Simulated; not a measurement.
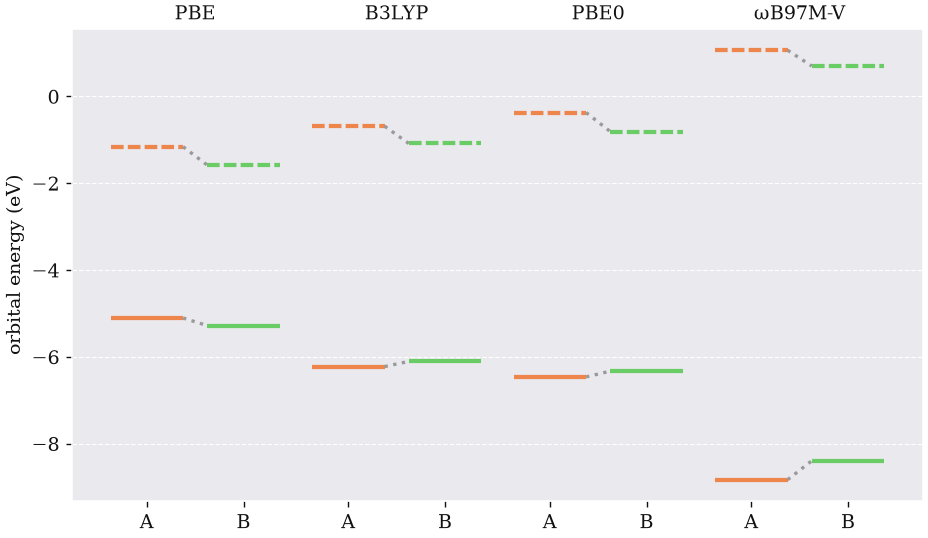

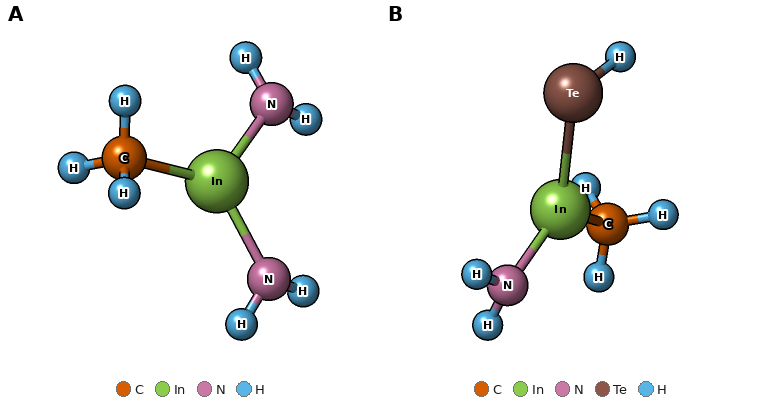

One change: A, CH₇InN₂ (SMILES [CH3][In]([NH2])[NH2]), becomes B, CH₆InNTe (SMILES [CH3][In]([NH2])[TeH]). NH₂ on In is replaced by TeH. HOMO (solid) and LUMO (dashed) computed in def2-TZVPP at PBE0-D4/def2-TZVP geometries, both minima by their frequencies, gas phase. Empty levels above zero depend strongly on the basis.

> What does the change do to HOMO and LUMO?

PBE: the HOMO falls by 0.17 eV, the LUMO falls by 0.42 eV, and the separation goes from 3.95 to 3.70 eV. B3LYP: the HOMO rises by 0.12 eV, the LUMO falls by 0.40 eV, and the separation goes from 5.54 to 5.02 eV. PBE0: the HOMO rises by 0.13 eV, the LUMO falls by 0.44 eV, and the separation goes from 6.09 to 5.52 eV. ωB97M-V: the HOMO rises by 0.44 eV, the LUMO falls by 0.37 eV, and the separation goes from 9.90 to 9.09 eV.

> Do the functionals agree on the effect?

Not on every direction; the HOMO shift lies between −0.17 and 0.44 eV and the LUMO shift between −0.44 and −0.37 eV, while the separations themselves differ by up to 5.9 eV between functionals.

Caveats: core potentials past krypton; spin-orbit coupling is left out, and with In and Te it can shift these values.
